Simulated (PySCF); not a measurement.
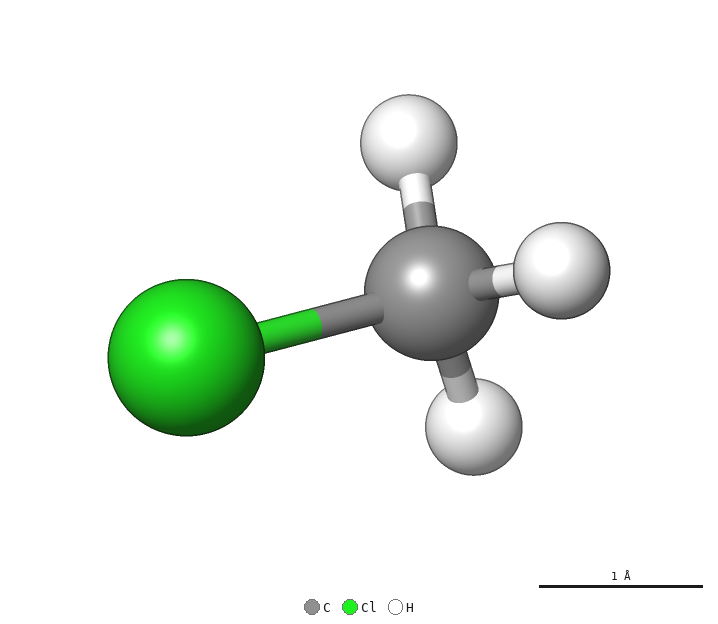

(Drawn from a calculation with PySCF.)

A ball-and-stick model of a molecule.

Description:

Formula CH3Cl. Its SMILES string is `CCl`. Among its groups: C–Cl bond. This geometry has C3v symmetry. Coordination: 1 C tetrahedral.

The PBE0-D3(BJ)/def2-SVP geometry optimisation behind this (5 atoms in its input) needed 2.3 s (wall time) on one thread (processor not recorded).
